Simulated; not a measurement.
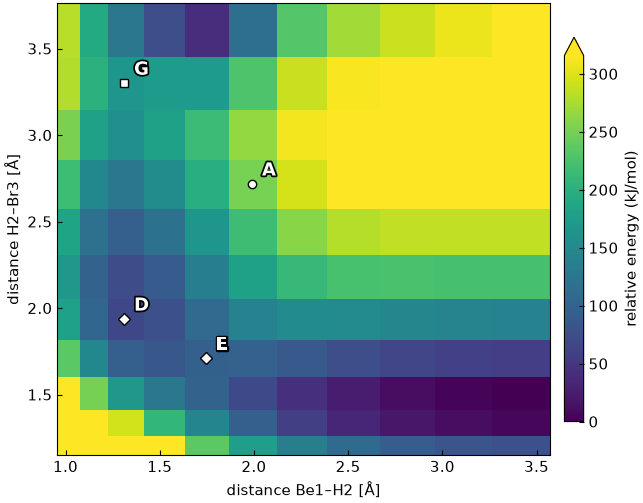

The system Be + HBr. The first coordinate is: distance Be1–H2; the second: distance H2–Br3. Nothing is relaxed (the angle Be1–H2–Br3 is fixed at 90 degrees). The scan uses an 11 × 11 grid. Points are written as (first, second). Energies: kJ/mol, counted from the lowest grid point. The restricted reference is unstable at some or all points, so the energies there are unreliable. Method: RHF-CCSD(T), frozen core/def2-TZVPD.

In the figure: one coloured cell a grid point, one colour for all values above the top of the scale, lettered points.

Question: Is E the lowest point of the computed grid?

Answer: No. E lies 95 kJ/mol above the lowest grid point, which is at (3.416 Å, 1.504 Å).

Question: What kind of point is each of A, D, E, G: minimum, saddle, maximum or slope?

Answer: A: on a slope; D: minimum; E: saddle point; G: saddle point. (In these two coordinates alone; a stationary point may lie a little off the grid point.)

Time and hardware: the CCSD(T)/def2-TZVPD run behind this (3 atoms in its input) took 37 min (wall time) on one thread of Intel Xeon 6975P-C (Granite Rapids). The host was shared, so the time is rough. The program was a development build.
